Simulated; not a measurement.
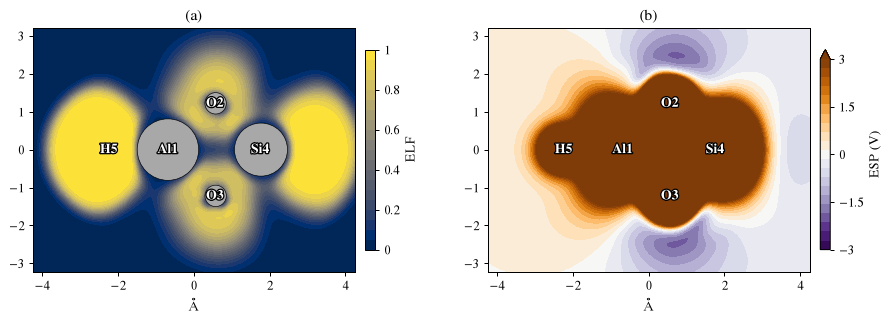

Figure 1: AlHO$_{2}$Si (SMILES [O]1[AlH-]2[O][Si+]12). (a) ELF; (b) electrostatic potential on the molecular plane. Grey discs cover the atomic cores in the ELF map.

Geometry: PBE0-D3(BJ)/def2-SVP.

Theory: isolated molecule in a Gaussian basis; Kohn-Sham density functional theory, functional PBE0.

```
atom    x (Å)    y (Å)    z (Å)
  Al  -1.0259  -0.4940   0.3312
   O  -1.1845   0.3438   1.8610
   O  -2.7264  -0.8999   0.4367
  Si  -2.8396  -0.0727   1.9266
   H   0.1340  -0.7635  -0.6891
```

Question: What does the map show?

Answer:
- Atoms in the plane: Al, O, Si and H.
- Si–O (1.71 Å): the ELF peaks at about 0.85 between the atoms; a polar covalent bond.
- Al–O (1.75 Å): the ELF peaks at about 0.85 in the valence shell of O, 0.6 Å from its nucleus, and is about 0.45 at the midpoint.
- Al–Si (2.45 Å): the ELF is about 0.20 at the midpoint.
- Al–H (1.57 Å): the ELF climbs to about 1 towards the hydrogen.
- The ELF also peaks beside O3, Si4 and O2, away from the bonds: lone-pair regions.
- Outside the dense part of the molecule the potential is most negative (−1.9 V) near O2 and O3.

Timing: the run behind this (5 atoms in its input) needed 7.5 s of wall time on one thread of Arm Neoverse V1. Launch command: `dft run input.yaml --threads 1 --pin off --max-ram 2610MiB --events-out events.jsonl --progress --plain --runs-dir runs`. The host was shared, and the program was a development build.
